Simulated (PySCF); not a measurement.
# C₆H₁₁B: a tour of settings, part 2 of 2

PySCF 2.14.0. Atoms count from 0.

### 5 Ultraviolet spectrum: PW91/def2-SVPD

The job: settings as JSON, then the geometry in Å.

```
{"job": {"kind": "uv", "xc": "PW91", "basis": "def2-SVPD", "nstates": 25, "ntriplets": 2, "tda": false, "scf": {"level_shift": 0.9, "conv": 1e-15, "max_cycle": 67}}, "charge": 0, "multiplicity": 1}
B      0.049107    -0.282844     0.290453
C      1.210363     0.737009     0.273396
C      2.335054     0.639917     1.291875
C      2.610165     0.292221    -0.120624
C     -1.379167     0.139730    -0.123043
C     -2.278429    -0.840670    -0.859414
C     -2.589157    -0.492931     0.545628
H      0.255458    -1.391953     0.615314
H      0.982434     1.756795    -0.022319
H      2.287453    -0.158464     2.016273
H      2.727689     1.564727     1.687741
H      3.196012     0.971810    -0.721339
H      2.751050    -0.746930    -0.375521
H     -1.536969     1.173776    -0.414728
H     -2.905822    -0.446683    -1.644870
H     -1.880782    -1.821413    -1.069958
H     -3.435749     0.145520     0.750227
H     -2.407470    -1.233299     1.309295
```

With the program's defaults for keys left out, this is: TDDFT PW91/def2-SVPD, vertical, gas phase, core orbitals frozen in the response.

What it wrote:

```text
final grid: 137552 points
cycle   1  E = -259.6692960754  dE =  5.633e-01  |g| = 4.498e-01  |ddm| = 6.342e+00
cycle   2  E = -259.7313478295  dE = -6.205e-02  |g| = 1.667e-01  |ddm| = 1.167e+00
cycle   3  E = -259.7423565884  dE = -1.101e-02  |g| = 9.110e-02  |ddm| = 4.996e-01
cycle   4  E = -259.7459702272  dE = -3.614e-03  |g| = 4.935e-02  |ddm| = 2.498e-01
cycle   5  E = -259.7471998539  dE = -1.230e-03  |g| = 2.951e-02  |ddm| = 1.690e-01
cycle   6  E = -259.7476671530  dE = -4.673e-04  |g| = 1.830e-02  |ddm| = 1.161e-01
cycle   7  E = -259.7478545238  dE = -1.874e-04  |g| = 1.204e-02  |ddm| = 8.373e-02
cycle   8  E = -259.7479376634  dE = -8.314e-05  |g| = 7.974e-03  |ddm| = 5.838e-02
cycle   9  E = -259.7479750349  dE = -3.737e-05  |g| = 5.414e-03  |ddm| = 4.203e-02
cycle  10  E = -259.7479925326  dE = -1.750e-05  |g| = 3.740e-03  |ddm| = 2.972e-02
cycle  11  E = -259.7480009701  dE = -8.437e-06  |g| = 2.659e-03  |ddm| = 2.110e-02
cycle  12  E = -259.7480051499  dE = -4.180e-06  |g| = 1.947e-03  |ddm| = 1.492e-02
cycle  13  E = -259.7480073516  dE = -2.202e-06  |g| = 1.424e-03  |ddm| = 1.036e-02
cycle  14  E = -259.7480084949  dE = -1.143e-06  |g| = 1.076e-03  |ddm| = 7.364e-03
cycle  15  E = -259.7480091172  dE = -6.223e-07  |g| = 8.329e-04  |ddm| = 5.140e-03
cycle  16  E = -259.7480094687  dE = -3.515e-07  |g| = 6.488e-04  |ddm| = 3.596e-03
cycle  17  E = -259.7480096721  dE = -2.034e-07  |g| = 5.040e-04  |ddm| = 2.541e-03
cycle  18  E = -259.7480097889  dE = -1.169e-07  |g| = 4.009e-04  |ddm| = 1.800e-03
cycle  19  E = -259.7480098588  dE = -6.983e-08  |g| = 3.204e-04  |ddm| = 1.280e-03
cycle  20  E = -259.7480099012  dE = -4.247e-08  |g| = 2.550e-04  |ddm| = 9.210e-04
cycle  21  E = -259.7480099271  dE = -2.586e-08  |g| = 2.045e-04  |ddm| = 6.633e-04
cycle  22  E = -259.7480099430  dE = -1.597e-08  |g| = 1.640e-04  |ddm| = 4.866e-04
cycle  23  E = -259.7480099530  dE = -9.953e-09  |g| = 1.314e-04  |ddm| = 3.599e-04
cycle  24  E = -259.7480099592  dE = -6.225e-09  |g| = 1.056e-04  |ddm| = 2.671e-04
cycle  25  E = -259.7480099631  dE = -3.916e-09  |g| = 8.459e-05  |ddm| = 2.011e-04
cycle  26  E = -259.7480099656  dE = -2.473e-09  |g| = 6.776e-05  |ddm| = 1.527e-04
cycle  27  E = -259.7480099672  dE = -1.564e-09  |g| = 5.429e-05  |ddm| = 1.170e-04
cycle  28  E = -259.7480099682  dE = -9.884e-10  |g| = 4.355e-05  |ddm| = 8.985e-05
cycle  29  E = -259.7480099688  dE = -6.288e-10  |g| = 3.491e-05  |ddm| = 6.952e-05
cycle  30  E = -259.7480099692  dE = -3.989e-10  |g| = 2.794e-05  |ddm| = 5.422e-05
cycle  31  E = -259.7480099694  dE = -2.549e-10  |g| = 2.238e-05  |ddm| = 4.220e-05
cycle  32  E = -259.7480099696  dE = -1.637e-10  |g| = 1.793e-05  |ddm| = 3.296e-05
cycle  33  E = -259.7480099697  dE = -1.022e-10  |g| = 1.438e-05  |ddm| = 2.595e-05
cycle  34  E = -259.7480099698  dE = -6.469e-11  |g| = 1.150e-05  |ddm| = 2.037e-05
cycle  35  E = -259.7480099698  dE = -4.297e-11  |g| = 9.209e-06  |ddm| = 1.608e-05
cycle  36  E = -259.7480099698  dE = -2.660e-11  |g| = 7.378e-06  |ddm| = 1.269e-05
cycle  37  E = -259.7480099699  dE = -1.774e-11  |g| = 5.914e-06  |ddm| = 9.986e-06
cycle  38  E = -259.7480099699  dE = -1.216e-11  |g| = 4.741e-06  |ddm| = 7.892e-06
cycle  39  E = -259.7480099699  dE = -4.889e-12  |g| = 3.801e-06  |ddm| = 6.247e-06
cycle  40  E = -259.7480099699  dE = -4.889e-12  |g| = 3.042e-06  |ddm| = 4.978e-06
cycle  41  E = -259.7480099699  dE = -3.524e-12  |g| = 2.424e-06  |ddm| = 3.911e-06
cycle  42  E = -259.7480099699  dE = -3.411e-12  |g| = 1.943e-06  |ddm| = 3.105e-06
cycle  43  E = -259.7480099699  dE =  1.705e-12  |g| = 1.556e-06  |ddm| = 2.459e-06
cycle  44  E = -259.7480099699  dE = -2.387e-12  |g| = 1.243e-06  |ddm| = 1.947e-06
cycle  45  E = -259.7480099699  dE = -4.547e-13  |g| = 9.921e-07  |ddm| = 1.544e-06
cycle  46  E = -259.7480099699  dE =  9.095e-13  |g| = 7.929e-07  |ddm| = 1.226e-06
cycle  47  E = -259.7480099699  dE = -1.137e-12  |g| = 6.346e-07  |ddm| = 9.712e-07
cycle  48  E = -259.7480099699  dE = -1.023e-12  |g| = 5.079e-07  |ddm| = 7.736e-07
cycle  49  E = -259.7480099699  dE = -1.137e-13  |g| = 4.062e-07  |ddm| = 6.104e-07
cycle  50  E = -259.7480099699  dE =  1.251e-12  |g| = 3.260e-07  |ddm| = 4.859e-07
cycle  51  E = -259.7480099699  dE =  1.137e-13  |g| = 2.617e-07  |ddm| = 3.870e-07
cycle  52  E = -259.7480099699  dE = -9.095e-13  |g| = 2.100e-07  |ddm| = 3.068e-07
cycle  53  E = -259.7480099699  dE = -9.095e-13  |g| = 1.674e-07  |ddm| = 2.462e-07
cycle  54  E = -259.7480099699  dE =  1.592e-12  |g| = 1.332e-07  |ddm| = 1.976e-07
cycle  55  E = -259.7480099699  dE =  2.274e-13  |g| = 1.070e-07  |ddm| = 1.569e-07
cycle  56  E = -259.7480099699  dE = -4.547e-13  |g| = 8.567e-08  |ddm| = 1.260e-07
cycle  57  E = -259.7480099699  dE =  9.095e-13  |g| = 6.759e-08  |ddm| = 1.002e-07
cycle  58  E = -259.7480099699  dE =  2.274e-13  |g| = 5.408e-08  |ddm| = 8.021e-08
cycle  59  E = -259.7480099699  dE = -1.023e-12  |g| = 4.430e-08  |ddm| = 6.550e-08
cycle  60  E = -259.7480099699  dE =  1.137e-13  |g| = 3.487e-08  |ddm| = 5.349e-08
cycle  61  E = -259.7480099699  dE = -9.095e-13  |g| = 2.696e-08  |ddm| = 4.574e-08
cycle  62  E = -259.7480099699  dE =  0.000e+00  |g| = 2.176e-08  |ddm| = 3.796e-08
level shift removed, Fock matrix diagonalised once more
converged SCF energy = -259.7480099699

Static polarisability (au): isotropic 86.809, principal 72.428 74.147 113.853

Singlet excitations
state   eV       nm        f      main configurations
  1   5.2189    237.6   0.00000   H->L 0.99
  2   5.8114    213.3   0.00321   H-2->L 0.99
  3   5.9051    210.0   0.40221   H-1->L 0.97
  4   6.2279    199.1   0.00026   H-4->L 0.70, H-3->L 0.29
  5   6.5243    190.0   0.00001   H-5->L 1.00
  6   6.6030    187.8   0.00171   H-3->L 0.65, H-4->L 0.27
  7   6.8805    180.2   0.01376   H->L+1 0.99
  8   6.9947    177.3   0.00468   H->L+2 0.99
  9   7.0706    175.4   0.00002   H->L+3 0.99
 10   7.2189    171.7   0.04071   H-6->L 0.99
 11   7.2287    171.5   0.00006   H-1->L+1 0.99
 12   7.2938    170.0   0.01105   H-7->L 0.94
 13   7.3414    168.9   0.00001   H-1->L+2 0.99
 14   7.4037    167.5   0.01034   H-1->L+3 1.00
 15   7.6210    162.7   0.00538   H-2->L+1 0.97
 16   7.6537    162.0   0.00421   H->L+4 0.95
 17   7.6678    161.7   0.04572   H->L+5 0.87, H-2->L+3 0.08
 18   7.7607    159.8   0.06092   H-2->L+3 0.90, H->L+5 0.09
 19   7.7683    159.6   0.06400   H-2->L+2 0.94
 20   7.7928    159.1   0.01441   H->L+6 0.99
 21   7.8959    157.0   0.00011   H->L+7 0.96
 22   7.9133    156.7   0.00022   H-3->L+1 0.97
 23   7.9319    156.3   0.00027   H-4->L+1 0.97
 24   7.9956    155.1   0.00577   H-1->L+4 0.62, H-1->L+5 0.36
 25   8.0039    154.9   0.00613   H-1->L+5 0.63, H-1->L+4 0.35

Triplet excitations (Tamm-Dancoff, eV): 4.8031 5.2004
```

Wall time 5.3 min (1 thread of Intel Xeon Platinum 8259CL at 2.50GHz, shared host); peak memory 0.75 GiB.

Despite a large level shift and a needlessly tight threshold, the SCF converged in 62 cycles.

In short: HOMO -6.65 eV, LUMO -1.61 eV; lowest singlet 5.22 eV.

### 6 Shielding tensors: X3LYP/cc-pVDZ

Settings changed since step 5:

```diff
@@ -1,2 +1,2 @@
-{"job": {"kind": "uv", "xc": "PW91", "basis": "def2-SVPD", "nstates": 25, "ntriplets": 2, "tda": false, "scf": {"level_shift": 0.9, "conv": 1e-15, "max_cycle": 67}}, "charge": 0, "multiplicity": 1}
+{"job": {"kind": "nmr", "xc": "X3LYP", "basis": "cc-pVDZ", "pop": false, "scf": {"damp": 0.1}}, "charge": 0, "multiplicity": 1}
 B      0.049107    -0.282844     0.290453
```

Method: GIAO X3LYP/cc-pVDZ NMR shielding, non-relativistic, gas phase.

What it wrote:

```text
damping 0.10 in the first 6 cycles
final grid: 137552 points
cycle   1  E = -259.8600648618  dE =  9.310e-01  |g| = 4.280e-01  |ddm| = 8.018e+00
cycle   2  E = -259.8705962300  dE = -1.053e-02  |g| = 4.063e-01  |ddm| = 1.791e+00
cycle   3  E = -259.8708582554  dE = -2.620e-04  |g| = 4.119e-01  |ddm| = 1.457e+00
cycle   4  E = -259.8679316536  dE =  2.927e-03  |g| = 4.237e-01  |ddm| = 1.443e+00
cycle   5  E = -259.8653586000  dE =  2.573e-03  |g| = 4.402e-01  |ddm| = 1.463e+00
cycle   6  E = -259.8334481846  dE =  3.191e-02  |g| = 5.560e-01  |ddm| = 1.671e+00
cycle   7  E = -259.7860323546  dE =  4.742e-02  |g| = 7.104e-01  |ddm| = 2.115e+00
cycle   8  E = -259.9156741757  dE = -1.296e-01  |g| = 2.277e-02  |ddm| = 1.186e+00
cycle   9  E = -259.9157497166  dE = -7.554e-05  |g| = 1.529e-02  |ddm| = 5.844e-02
cycle  10  E = -259.9158088415  dE = -5.912e-05  |g| = 1.647e-03  |ddm| = 2.467e-02
cycle  11  E = -259.9158097050  dE = -8.635e-07  |g| = 2.392e-04  |ddm| = 4.439e-03
cycle  12  E = -259.9158097234  dE = -1.840e-08  |g| = 7.272e-05  |ddm| = 6.825e-04
cycle  13  E = -259.9158097250  dE = -1.593e-09  |g| = 1.138e-05  |ddm| = 1.597e-04
cycle  14  E = -259.9158097251  dE = -3.320e-11  |g| = 4.902e-06  |ddm| = 2.913e-05
converged SCF energy = -259.9158097251

GIAO shielding tensors (ppm)
atom      isotropic    diamagn.    paramagn.     s11        s22        s33       span
  0 B       34.906     207.052    -172.146    -40.744     33.884    111.577    152.321
  1 C      178.472     243.948     -65.476    131.307    182.663    221.444     90.137
  2 C      184.958     251.371     -66.413    158.812    187.014    209.048     50.236
  3 C      185.126     251.300     -66.174    159.114    187.339    208.925     49.811
  4 C      178.515     244.006     -65.491    131.378    182.691    221.478     90.100
  5 C      185.130     251.318     -66.188    159.036    187.330    209.022     49.986
  6 C      185.049     251.378     -66.328    158.929    187.125    209.095     50.166
  7 H       25.971      37.050     -11.079     19.966     27.321     30.626     10.660
  8 H       30.953      33.410      -2.458     24.954     29.852     38.051     13.096
  9 H       31.042      32.240      -1.198     25.528     28.058     39.539     14.011
 10 H       30.896      28.880       2.016     25.595     27.230     39.864     14.269
 11 H       30.898      29.364       1.534     25.618     27.209     39.867     14.249
 12 H       31.048      32.778      -1.729     25.556     28.067     39.522     13.966
 13 H       30.951      33.428      -2.477     24.964     29.840     38.050     13.086
 14 H       30.903      29.447       1.456     25.627     27.209     39.874     14.247
 15 H       31.053      32.812      -1.759     25.546     28.079     39.535     13.989
 16 H       30.896      28.970       1.927     25.606     27.219     39.863     14.257
 17 H       31.047      32.276      -1.229     25.518     28.070     39.551     14.033
```

Wall time 41 s (1 thread of Intel Xeon Platinum 8259CL at 2.50GHz, shared host); peak memory 0.78 GiB.

This run: σ C1 178.5, C2 185.1, B0 34.9, H7 25.97, H10 30.90 ppm (means over like atoms).

### 7 Side by side: NMR shifts

Shifts (ppm), means over like atoms, with basis size and wall time:

| run | C1 | C2 | H7 | H10 | H8 | H9 | functions | time |
| --- | --- | --- | --- | --- | --- | --- | --- | --- |
| PBE0/pcSseg-1 | 16.1 | 10.5 | 5.68 | 1.00 | 0.96 | 0.79 | 174 | 55 s |
| revPBE/6-311G** | 18.9 | 12.6 | 5.98 | 1.07 | 1.12 | 0.89 | 192 | 1.9 min |
| X3LYP/cc-pVDZ | 17.2 | 10.6 | 5.85 | 0.92 | 0.86 | 0.77 | 153 | 41 s |

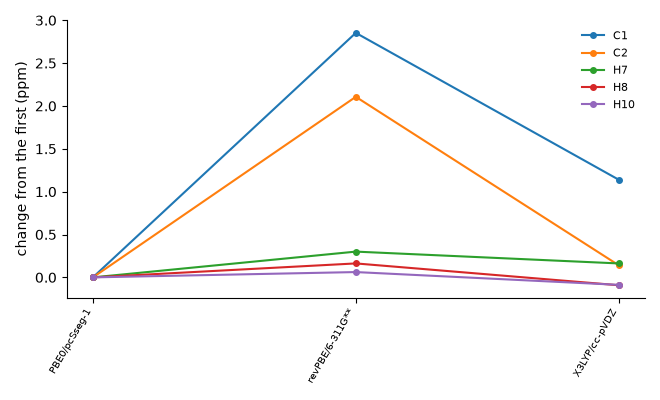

How five of the tabulated atoms move from run to run.

### 8 Run by run: electronic excitations

Excitations and ground-state properties, with basis size and wall time:

| run | lowest singlet (eV) | brightest (eV) | f | gap (eV) | α (Å³) | μ (D) | functions | time |
| --- | --- | --- | --- | --- | --- | --- | --- | --- |
| PBE0/def2-SVPD | 5.81 | 6.51 | 0.463 | 7.26 | 12.35 | 0.50 | 228 | 60 s |
| PW91/def2-SVPD | 5.22 | 5.91 | 0.402 | 5.03 | 12.86 | 0.54 | 228 | 5.3 min |

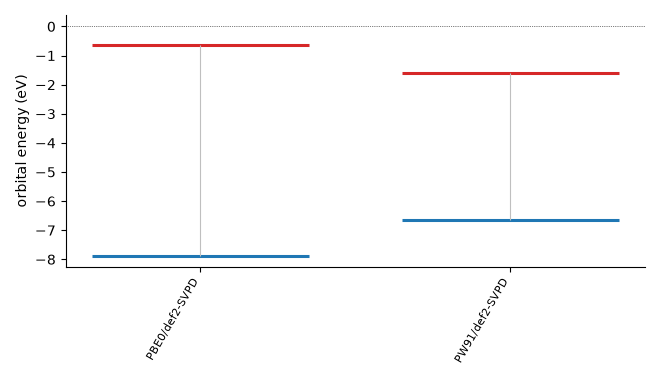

HOMO (blue) and LUMO (red) run by run.

### 9 What came out

What follows sums up all 2 parts.

```
                                                               quantity                        value
13C shifts against TMS (PBE0/pcSseg-1, means over atoms taken as alike)               16.1, 10.5 ppm
 1H shifts against TMS (PBE0/pcSseg-1, means over atoms taken as alike)   5.68, 1.00, 0.96, 0.79 ppm
                            11B shifts against BF3·OEt2 (PBE0/pcSseg-1)                     82.7 ppm
                                  surface potential, least and greatest           -0.48 V and 0.66 V
                                        lowest singlet (PBE0/def2-SVPD)  5.81 eV (214 nm), f = 0.000
                               brightest single state of those computed  state 3, 6.51 eV, f = 0.463
                                                         lowest triplet                      5.30 eV
                                               range of the shift of C1             16.1 to 18.9 ppm
                                            range of the lowest singlet              5.22 to 5.81 eV
```

What this shows: Single values in the summary come from the first run of each kind that ended normally (PBE0/pcSseg-1; PBE0/def2-SVPD), which need not be the best level. At PBE0/pcSseg-1: The largest span, 167 ppm, is at B0, where the paramagnetic term is -173 ppm. At PBE0/pcSseg-1, counted by nearest atom on the grid, the HOMO lies on 6 C atoms about 12 % each; B0 10 %, the LUMO on B0 49 %; H7 11 %. The first singlet state (HOMO→LUMO 0.97) lies at 5.81 eV and is dark; of the 6 states computed, the strongest absorption comes from state 3 at 6.51 eV. The lowest triplet lies 0.51 eV below the lowest singlet (triplets in Tamm-Dancoff, singlets in full TDDFT). Among the atoms with a shift in every run: Across the 3 runs the shift of C1 (with its like atoms) moves most, between 16.1 (PBE0/pcSseg-1) and 18.9 ppm (revPBE/6-311G**). The lowest singlet runs from 5.22 eV (PW91/def2-SVPD) to 5.81 eV (PBE0/def2-SVPD), while the orbital gap spans 5.03 to 7.26 eV: the excitation energy moves far less from run to run than the orbital gap does. The lowest state need not be the same one in every run. The runs solved for a few states only, so the brightest column depends on that window.
